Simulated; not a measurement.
# Gaps and decay in ZnCl2/SnS2 stacks, part 2 of 5

Aim: gap, minibands and decay constants of ZnCl2/SnS2 superlattices of several periods. The crystals are ZnCl2 1T layers and SnS2 1T layers, on a common net of side 3.68 Å (+2.2 % and +0.0 % against typed lattice constants near PBE's). Layer spacings come from each crystal relaxed along the normal on that net, and the joins take the mean spacing. The stacks are then relaxed. The first steps treat the bulk crystals alone.

PBE+D3(BJ) DFT, plane waves, PAW files (the session's first sound run).

So far, gap on path (eV): step 3 (the bulk crystal and its band edges, strain 0.0222, crystal …) 3.86.

### 4. Relaxing along the normal, strain 0, crystal SnS2 1T layers

This step: PBE+D3(BJ) DFT, plane waves, PAW files.

System of this step: SnS2. The structure is trigonal, space group P-3m1 (No. 164). Conventional cell: a = 3.680 Å, b = 3.680 Å, c = 5.900 Å, α = 90.00°, β = 90.00°, γ = 120.00°. Nearest to S lie 3 Sn at 2.59 Å. Nearest to Sn lie 6 S at 2.59 Å. Farther neighbours and most contacts between anions are not listed.

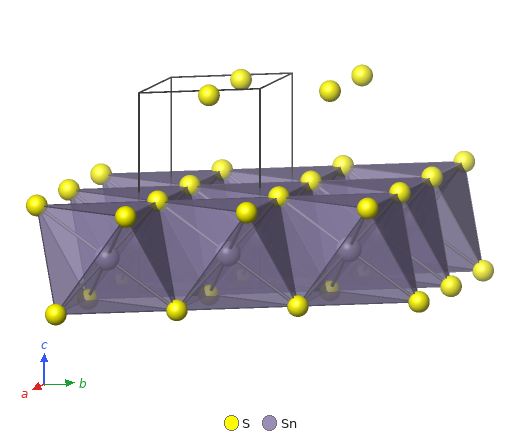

The cell of this step (sulfur yellow, tin purple). Bonds to atoms that aren't drawn are left out. 2×2×1 cells are drawn. Some periodic images of atoms are drawn too.

The crystal is held to the common net and relaxed along the normal.

input.yaml

```yaml
crystal:
  lattice:
    - [3.68, 0.0, 0.0]
    - [-1.84, 3.1869734859, 0.0]
    - [0.0, 0.0, 5.9]
  atoms:
    - { symbol: S, position: [0.3333333333, 0.6666666667, 0.0] }
    - { symbol: Sn, position: [0.0, 0.0, 0.2508474576] }
    - { symbol: S, position: [0.6666666667, 0.3333333333, 0.5016949153] }
kpoints:
  mp_grid: { grid: [8, 8, 4] }
scf:
  occupations: { method: fixed }
  max_iter: 120
hamiltonian:
  xc: pbe
  dispersion: d3bj
output: {}
relax:
  f_tol: 0.01
  max_steps: 40
  cell: { fix: [a, b, angles] }
```

The run is started by

```
$ dft run input.yaml --threads 4 --pin off --max-ram 8192MiB --backend cpu --events-out ev --progress --plain --runs-dir out
```

Numbers of over 12 decimals in the logs are rounded to 6 here.

The program printed:

```text
[...]
Crystal: 3 atoms, lattice volume = 69.196 Å³
Basis set: ecut = 420 eV, 1387 PW (Γ), exchange–correlation on 50×50×80 points (8 copies of the dense FFT grid, shifted against one another)
Bands: 17, of which v1, the nominal top of the filled ones, is band 13 counted from 1 (12 counted from 0)
Symmetry: 12 space group operations
[...]
k-points: 35 of 256
[...]
SCF iter   1: F=—  HF=-7830.396984 eV  |F-HF|=—  |Δ(HF+E_count)|=         —  Δρ=1.11e-3  dr2=4.86e-4  ethr=1.77e-3  ⟨swp⟩=5.0  Hψ=2793  notcnv=0  defer=66
[...]
SCF iter   7: F=-7830.396662 eV  HF=-7830.396662 eV  |F-HF|=2.16e-8  |Δ(HF+E_count)|=   6.78e-8  Δρ=5.78e-6  dr2=2.36e-8  ethr=3.85e-10  ⟨swp⟩=4.5  Hψ=1967  notcnv=0
SCF 1 converged in 7 iterations: F = -7830.396662 eV  dr2 = 2.36e-8
[...]
relax step   1: F+E_penalty+E_count = -7830.39666153 eV  Δ(F+E_penalty+E_count) = +0.000e0 eV  max|allowed force component| = 2.913e-2 eV/Å  Δτ_max = 0.0000 Å  P = -0.692 GPa  Ω = 69.196 Å³  fix = [a, b, alpha, beta, gamma]  reactions: a -0.706, b -0.706 GPa  (7 SCF iters, dr2 threshold 1.00e-7 eV, accepted)
Crystal: 3 atoms, lattice volume = 68.386 Å³
Basis set: ecut = 420 eV, 1363 PW (Γ), exchange–correlation on 50×50×80 points (8 copies of the dense FFT grid, shifted against one another)
[...]
SCF iter   5: F=-7830.398607 eV  HF=-7830.398607 eV  |F-HF|=4.03e-8  |Δ(HF+E_count)|=   2.11e-7  Δρ=5.37e-6  dr2=2.68e-8  ethr=1.15e-9  ⟨swp⟩=5.0  Hψ=2023  notcnv=0
SCF 2 converged in 5 iterations: F = -7830.398607 eV  dr2 = 2.68e-8
relax step   2: F+E_penalty+E_count = -7830.39860715 eV  Δ(F+E_penalty+E_count) = -1.946e-3 eV  max|allowed force component| = 2.620e-2 eV/Å  Δτ_max = 0.0107 Å  P = -0.298 GPa  Ω = 68.386 Å³  energy of the carried Pulay correction = +2.074e-4 eV  fix = [a, b, alpha, beta, gamma]  reactions: a -0.432, b -0.432 GPa  (5 SCF iters, dr2 threshold 3.00e-7 eV, accepted)
Crystal: 3 atoms, lattice volume = 67.752 Å³
Basis set: ecut = 420 eV, 1339 PW (Γ), exchange–correlation on 50×50×80 points (8 copies of the dense FFT grid, shifted against one another)
[...]
SCF iter   5: F=-7830.399047 eV  HF=-7830.399047 eV  |F-HF|=2.86e-8  |Δ(HF+E_count)|=   5.33e-7  Δρ=4.31e-6  dr2=1.57e-8  ethr=1.65e-10  ⟨swp⟩=5.2  Hψ=2142  notcnv=0
SCF 3 converged in 5 iterations: F = -7830.399047 eV  dr2 = 1.57e-8
relax step   3: F+E_penalty+E_count = -7830.39904667 eV  Δ(F+E_penalty+E_count) = -4.395e-4 eV  max|allowed force component| = 1.788e-2 eV/Å  Δτ_max = 0.0165 Å  P = -0.301 GPa  Ω = 67.752 Å³  energy of the carried Pulay correction = +3.713e-4 eV  fix = [a, b, alpha, beta, gamma]  reactions: a -0.433, b -0.433 GPa  (5 SCF iters, dr2 threshold 4.29e-8 eV, accepted)
[...]
relax step   4: F+E_penalty+E_count = -7830.39906914 eV  Δ(F+E_penalty+E_count) = -2.246e-5 eV  max|allowed force component| = 1.840e-4 eV/Å  Δτ_max = 0.0051 Å  P = -0.280 GPa  Ω = 67.927 Å³  energy of the carried Pulay correction = +3.260e-4 eV  fix = [a, b, alpha, beta, gamma]  reactions: a -0.419, b -0.419 GPa  (5 SCF iters, dr2 threshold 2.00e-8 eV, accepted)
[...]
SCF iter   1: F=—  HF=-7830.398746 eV  |F-HF|=—  |Δ(HF+E_count)|=         —  Δρ=1.85e-5  dr2=3.21e-8  ethr=3.02e-7  ⟨swp⟩=3.4  Hψ=4474  notcnv=0  defer=70
eigensolver tolerance schedule: the retry pair's looser diagonalisation over-reported the residual by 2442.21 of it (diagonalisation noise at 0.31 of the residual, at the tolerance the schedule requests for it); recorded, not acted on — ethr = c·dr2/N_el stays at c = 1.0e-1
[...]
SCF iter   2: F=—  HF=-7830.398788 eV  |F-HF|=—  |Δ(HF+E_count)|=   4.26e-5  Δρ=9.62e-6  dr2=8.87e-9  ethr=1.24e-10  ⟨swp⟩=2.5  Hψ=1113  notcnv=0  defer=65
[...]
SCF iter   5: F=-7830.398788 eV  HF=-7830.398788 eV  |F-HF|=7.28e-12  |Δ(HF+E_count)|=  5.82e-11  Δρ=8.20e-8  dr2=8.59e-12  ethr=1.00e-12  ⟨swp⟩=6.2  Hψ=2610  notcnv=0
SCF 5 converged in 5 iterations: F = -7830.398788 eV  dr2 = 8.59e-12
relax step   5: F+E_penalty+E_count = -7830.39878826 eV  Δ(F+E_penalty+E_count) = +2.809e-4 eV  max|allowed force component| = 3.220e-4 eV/Å  Δτ_max = 0.0000 Å  P = -0.281 GPa  Ω = 67.927 Å³  fix = [a, b, alpha, beta, gamma]  reactions: a -0.418, b -0.418 GPa  stress off target by 4.72e-3 GPa on what of the cell is left free  SCF on the basis re-selected at this cell (its energy is not comparable with the rows above)  (5 SCF iters)
[...]
SCF converged after 5 iterations
Free energy (F): -7830.398788 eV
[...]
Internal energy: -7830.398788 eV  (E = F + TS)
E sigma→0 (E₀):  -7830.398788 eV
Fermi energy:    6.668252 eV
[...]
--- Forces (eV/Å), atoms counted from 1 ---
  atom   1  S     -0.00000000     0.00000000    -0.00032202
  atom   2  Sn     0.00000000    -0.00000000     0.00000000
  atom   3  S     -0.00000000     0.00000000     0.00032202
  max |Σ_I F_I| component: 1.85e-17 eV/Å
--- Stress (GPa, compression-positive) ---
       -0.418417      -0.000000       0.000000
        0.000000      -0.418417       0.000000
        0.000000       0.000000      -0.004722
  P = ⅓ Tr σ = -0.2805 GPa (-2.805 kbar)
--- Relaxed structure (4 steps of the walk, 4 accepted, 1 SCFs on fresh bases) ---
[...]
cell:  # Å, volume = 67.9273 Å³
    - [3.680000, 0, 0]
    - [-1.840000, 3.186973, 0]
    - [0, 0, 5.791856]
  atoms:
    - { symbol: S, position: [0.333333, 0.666667, -0.00373582] }
    - { symbol: Sn, position: [0, 0, 0.250847] }
    - { symbol: S, position: [0.666667, 0.333333, 0.505431] }
```

The job ended after 2.4 s (4 threads of Arm Neoverse V2, shared host; peak memory 0.38 GiB; 8.3 s of CPU time).

The steps of the relaxation:

```csv
step,energy less that of the first step (eV),largest force component (eV/Å),pressure (GPa),volume (Å³)
1,0.0000,0.0291,-0.69,69.20
2,-0.0019,0.0262,-0.30,68.39
3,-0.0024,0.0179,-0.30,67.75
4,-0.0024,0.0002,-0.28,67.93
5*,-0.0021,0.0003,-0.28,67.93
```

Relaxation steps marked * repeat the geometry before them on a plane-wave basis chosen anew for their cell, so energy and pressure can jump there.

Forces are held to the 12 operations that the run works with; a distortion that breaks them can't arise in this run.

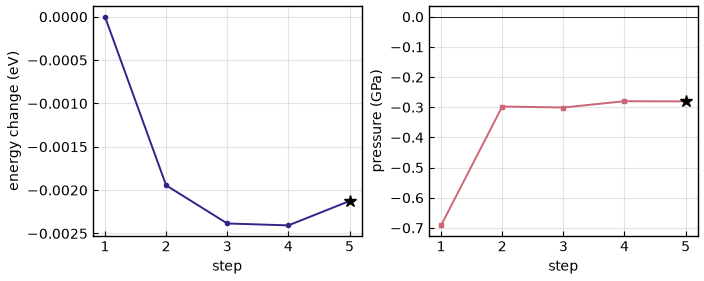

Energy and pressure along the relaxation. Stars mark steps on a basis chosen anew.

| conventional cell, symmetrised | before | after | change |
| --- | --- | --- | --- |
| a (Å) | 3.680 | 3.680 | -0.0 % |
| b (Å) | 3.680 | 3.680 | -0.0 % |
| c (Å) | 5.900 | 5.792 | -1.8 % |
| volume (Å³/atom) | 23.07 | 22.64 | -1.8 % |

The atoms that moved most (Å, as changes of fractional coordinates times the final cell):

```csv
atom,dx,dy,dz,length
S3,0.000,0.000,0.022,0.022
S1,0.000,0.000,-0.022,0.022
```

Final coordinates:

```xyz
3
Lattice="3.6800 0.0000 0.0000 -1.8400 3.1870 0.0000 0.0000 0.0000 5.7919" Properties=species:S:1:pos:R:3 pbc="T T T"
S     0.0000    2.1246   -0.0216
Sn    0.0000    0.0000    1.4529
S     1.8400    1.0623    2.9274
```

This step gave:

```yaml
free_energy: -7830.3988 eV
fermi_energy: 6.668 eV
pressure: -0.2805 GPa
```

The relaxation ends with a largest force component of 3.2e-4 eV/Å.

### 5. The bulk crystal and its band edges, strain 0, crystal SnS2 1T layers

This step: PBE DFT, plane waves, PAW files.

The band edges of the next crystal.

input.yaml

```yaml
crystal:
  lattice:
    - [3.68, 0.0, 0.0]
    - [-1.84, 3.1869734859, 0.0]
    - [0.0, 0.0, 5.7918563049]
  atoms:
    - { symbol: S, position: [0.3333333333, 0.6666666667, -0.0037358162] }
    - { symbol: Sn, position: [0.0, 0.0, 0.2508474576] }
    - { symbol: S, position: [0.6666666667, 0.3333333333, 0.5054307314] }
kpoints:
  mp_grid: { grid: [8, 8, 4] }
  band_path: { path: [VBM, CBM], npoints: 24 }
scf:
  occupations: { method: fixed }
  max_iter: 120
hamiltonian:
  xc: pbe
output:
  eigenvalues: true
checkpoint:
  write: SnS2.run
  compress: false
  write_wavefunctions: false
```

The program printed:

```text
[...]
Crystal: 3 atoms, lattice volume = 67.927 Å³
Basis set: ecut = 420 eV, 1339 PW (Γ)
Bands: 17, of which v1, the nominal top of the filled ones, is band 13 counted from 1 (12 counted from 0)
Symmetry: 12 space group operations
[...]
k-points: 35 of 256
[...]
SCF iter   1: F=—  HF=-7829.417965 eV  |F-HF|=—  |Δ(HF+E_count)|=         —  Δρ=1.11e-3  dr2=5.29e-4  ethr=1.77e-3  ⟨swp⟩=5.0  Hψ=2789  notcnv=0  defer=66
[...]
SCF iter   7: F=-7829.417480 eV  HF=-7829.417480 eV  |F-HF|=1.89e-8  |Δ(HF+E_count)|=   9.59e-8  Δρ=5.46e-6  dr2=2.12e-8  ethr=3.85e-10  ⟨swp⟩=6.1  Hψ=2521  notcnv=0
SCF 1 converged in 7 iterations: F = -7829.417480 eV  dr2 = 2.12e-8
[...]
SCF converged after 7 iterations
Free energy (F): -7829.417480 eV
[...]
Internal energy: -7829.417480 eV  (E = F + TS)
E sigma→0 (E₀):  -7829.417480 eV
Fermi energy:    6.668282 eV
[...]
--- Band table (eV; the first three rows and the last of 35) ---
  k-point 0: bands = [... 9 lower, 5.8788, 6.1131, 6.1131, 6.6683, 8.2936, 10.1060, 11.9021, 11.9021]
  k-point 1: bands = [... 9 lower, 5.8125, 5.8125, 6.2100, 6.2100, 9.0439, 10.1510, 11.7426, 11.7426]
  k-point 2: bands = [... 9 lower, 5.7696, 5.7696, 6.2844, 6.2844, 9.5311, 10.1822, 11.5945, 11.5945]
  k-point 34: bands = [... 9 lower, 2.6547, 3.3571, 6.1832, 6.2942, 9.3701, 11.8561, 11.9862, 13.3297]
```

Run time: 2.2 s. Hardware: 4 threads; peak memory 0.34 GiB; 7.7 s of CPU time.

Numbers from this step:

```
free energy         : -7829.4175 eV
gap on the k-mesh   : 1.287 eV
gap on path         : 1.191 eV, by band count; negative where bands overlap
edge places on path : 0, 0.9620 1/A along the path
```

The electronic bands at the labelled points (eV, zero at the Fermi level (highest filled level under fixed occupations); v1 is the highest filled band, c1 the lowest empty one):

```csv
point,v4,v3,v2,v1,c1,c2,c3,c4
VBM,-1.19,-0.58,-0.51,0.01,2.04,3.78,5.04,5.36
CBM,-2.50,-2.15,-0.89,-0.71,1.20,4.54,6.15,6.42
```

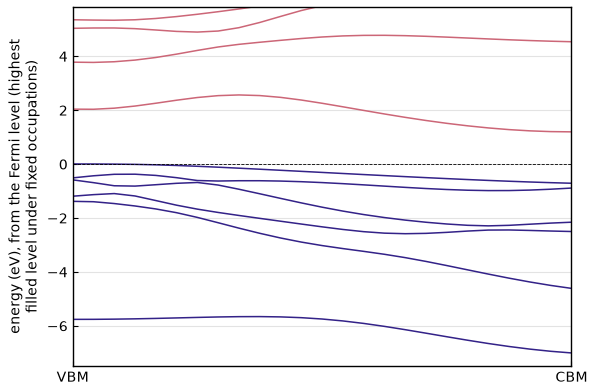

Electronic bands along the path; lines of filled and empty bands in two colours.

The searched edges give 1.19 eV, under the 1.29 eV of the mesh, which misses an edge.

(Continued in part 3 of 5.)

[Logs are printed without paths, hosts, clocks, repeated set-up lines and the standing remarks that a program may print on its own settings, such as how far it seeks lower states.]

[Hosts, paths, dates, database ids (printed as entryN), source tags and the programs' standing remarks are cut or masked in the printed files.]
